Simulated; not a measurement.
# Calculations on SiNH5

Part 1: Relaxation

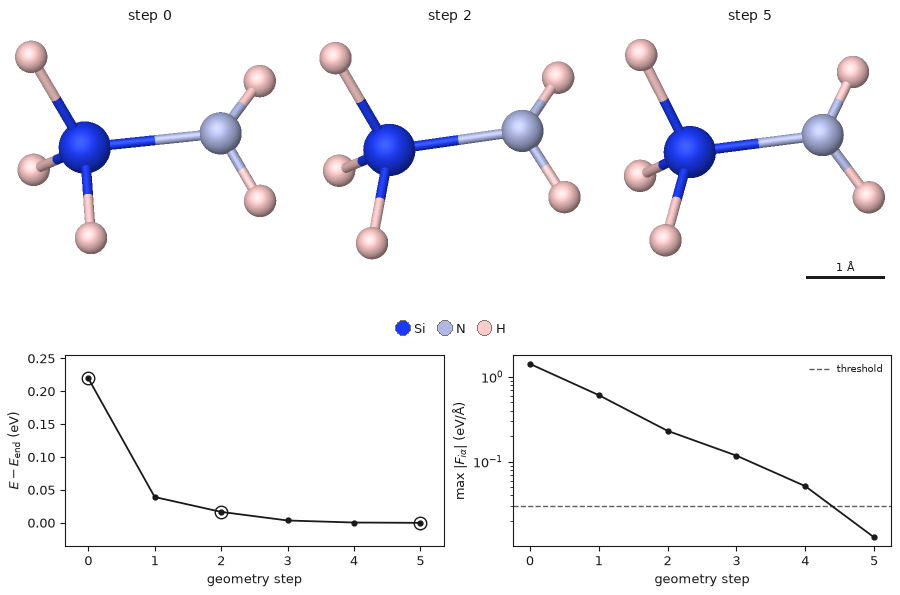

Frames of a relaxation of SiNH5, marked on the history of the run. The picture is a ball-and-stick view, seen at a tilt.

The run was meant to prepare an end point of a later path (reaction) calculation, from a guessed geometry; whether the relaxed structure still is that end point isn't judged here.

Method: RKS PBE0-D4/def2-SVP.

The input:
```yaml
crystal:
  periodic: [false, false, false]
  atoms:
    - { symbol: Si, position_ang: [0.283797, -0.002712, 0.093693] }
    - { symbol: "N", position_ang: [0.826849, -0.192637, 1.765911] }
    - { symbol: H, position_ang: [0.195708, -0.173162, 2.560509] }
    - { symbol: H, position_ang: [1.682483, 0.303165, 1.986579] }
    - { symbol: H, position_ang: [1.666974, 0.0325, -0.365425] }
    - { symbol: H, position_ang: [-0.489697, 1.224093, -0.287074] }
    - { symbol: H, position_ang: [-0.492515, -1.191247, -0.368194] }
basis:
  gaussian: { orbitals: def2-SVP }
hamiltonian:
  xc: pbe0
  dispersion: d4
relax:
  f_tol: 0.03
  max_steps: 50
```

Run as
```bash
dft run input.yaml --threads 1 --pin off --max-ram 2048MiB --backend cpu --events-out ev --progress --plain --runs-dir out
```

Q: What happens along the run?

A: H5 moves most after the best rigid fit: 0.34 Å. Largest moves by element: H 0.34 Å, Si 0.10 Å, N 0.04 Å. Near-neighbour distances that change, for instance: Si1–H5 1.458 → 1.494 Å, Si1–N2 1.768 → 1.732 Å, Si1–H6 1.499 → 1.504 Å. Among the angles between lasting bonds that change: N2–Si1–H5 90.5° → 107.9°, H5–Si1–H6 112.9° → 107.0°, Si1–N2–H4 114.4° → 118.9°. After 5 geometry steps the energy has fallen by 0.220 eV. The largest force component goes from 1.4 to 0.013 eV/Å. The run took 5.1 s on 1 thread of Intel(R) Xeon(R) 6975P-C (Granite Rapids), with other jobs on the host, peak memory 0.13 GiB. From step 0 to 2: H5 moves most (0.26 Å), energy −0.203 eV. From step 2 to 5: H atoms move most (0.18 Å), energy −0.017 eV.

```
step  E − E(0), eV  largest force component, eV/Å
   0        0.0000                         1.4252
   1       -0.1805                         0.6101
   2       -0.2031                         0.2313
   3       -0.2162                         0.1181
   4       -0.2193                         0.0516
   5       -0.2198                         0.0129
```

Part 2: Relaxation

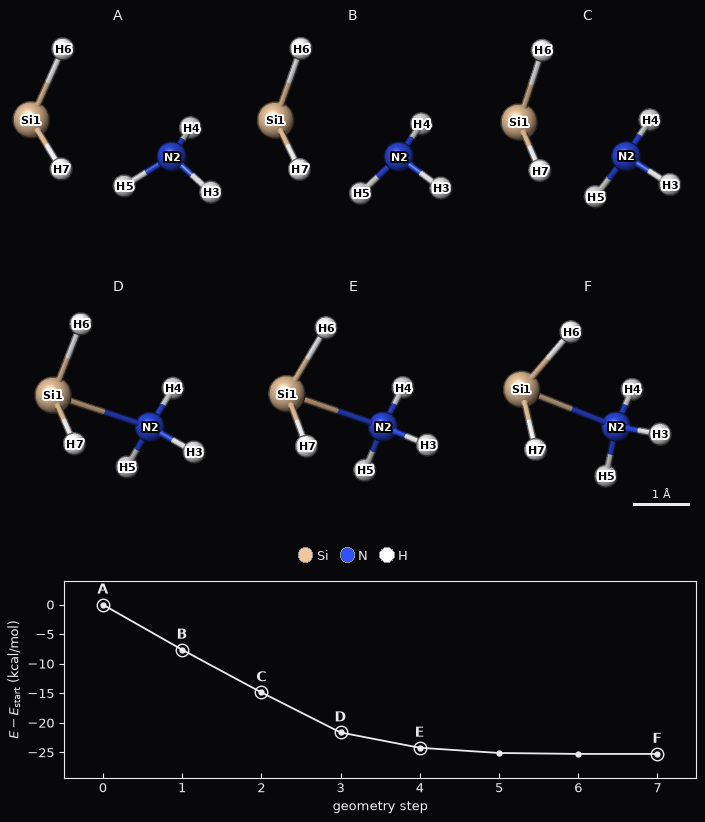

Frames of a relaxation of SiNH5, marked on the history of the run. The picture is a ball-and-stick view, seen from a free direction.

The run was meant to prepare an end point of a later path (reaction) calculation, from a guessed geometry; whether the relaxed structure still is that end point isn't judged here.

Method: RKS PBE0-D4/def2-SVP. (no spin polarisation; force threshold 0.03 eV/Å; at most 50 steps)

What happens along the run?

Answer. After 7 geometry steps the energy has fallen by 25.3 kcal/mol. Largest force component: 1.6 eV/Å at the start, 0.014 eV/Å at the end. The atom that moves furthest after the best rigid fit is H3 (0.79 Å). By element the largest moves are H 0.79 Å, N 0.49 Å, Si 0.48 Å. Some distances before and after: Si1–N2 2.983 → 2.060 Å, N2–H5 1.035 → 1.021 Å, N2–H3 1.013 → 1.020 Å, Si1–H6 1.531 → 1.537 Å. New bonds form, among them: Si1–N2 (2.98 → 2.06 Å). Among the angles between lasting bonds that change: H3–N2–H4 111.7° → 108.0°, H4–N2–H5 109.2° → 107.1°. From step 0 to 1: H5 moves most (0.20 Å), energy −7.62 kcal/mol. From step 1 to 2: Si and H atoms move most (0.19 Å), energy −7.22 kcal/mol. From step 2 to 3: H6 moves most (0.19 Å), energy −6.78 kcal/mol. From step 3 to 4: H6 moves most (0.20 Å), energy −2.59 kcal/mol. From step 4 to 7: H atoms move most (0.21 Å), energy −1.04 kcal/mol.

Limits of the set-up: the start holds two separate molecules, 2.7 Å apart at their closest, whose relative position is a soft coordinate.

Part 3: Path

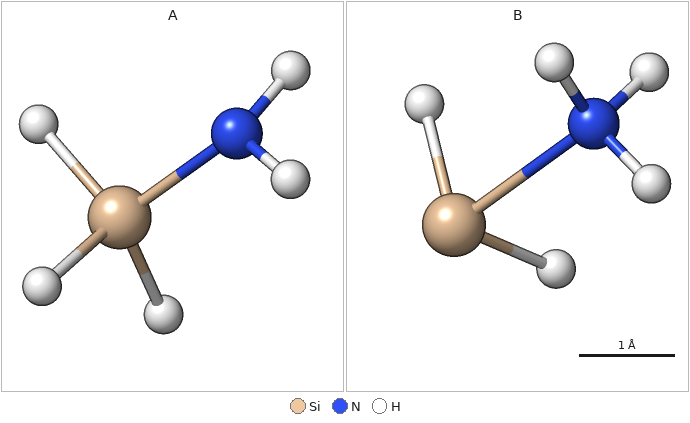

The two relaxed end points of a path for SiNH5. Style: ball-and-stick. Shown from a free direction.

Computed with an electronic-structure code, RKS PBE0-D4/def2-SVP.

Set-up: 7 movable images; climbing image; force threshold 0.05 eV/Å; iteration limit 60.

Start:
```xyz
7

Si    0.3781   -0.0019    0.1269
N     0.8443   -0.1721    1.7867
H     0.1281   -0.3230    2.4885
H     1.5743    0.4276    2.1554
H     1.6209   -0.0145   -0.7024
H    -0.3790    1.2455   -0.2364
H    -0.4930   -1.1616   -0.2327
```

End:
```xyz
7

Si    0.1736    0.4236   -0.5002
N     1.1051   -0.0957    1.2624
H     0.4590   -0.4632    1.9613
H     1.5765    0.7149    1.6653
H     1.8191   -0.8042    1.0904
H    -0.8903    1.1448    0.3426
H    -0.5695   -0.9202   -0.4358
```

> What barrier does the band find between them, and by what path?

Forward barrier 2.96 eV, backward barrier 1.62 eV, with image 4 at the top; the reaction energy is +1.35 eV. A hydrogen atom shifts from one atom to another. Breaking: Si1–H5 (1.49 → 1.62 at the top → 2.60 Å). Forming: N2–H5 (2.61 → 1.38 at the top → 1.02 Å). The band converged in 18 iterations, with a climbing image at the top.

Energies of the converged images:

```csv
image,path (Å),E (eV)
0,0.00,0.000
1,0.49,0.026
2,0.98,0.385
3,1.46,1.745
4,1.95,2.962
5,2.36,2.130
6,2.76,1.529
7,3.16,1.362
8,3.57,1.347
```

The geometry at the top of the path:

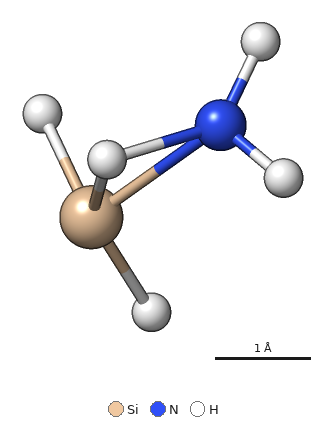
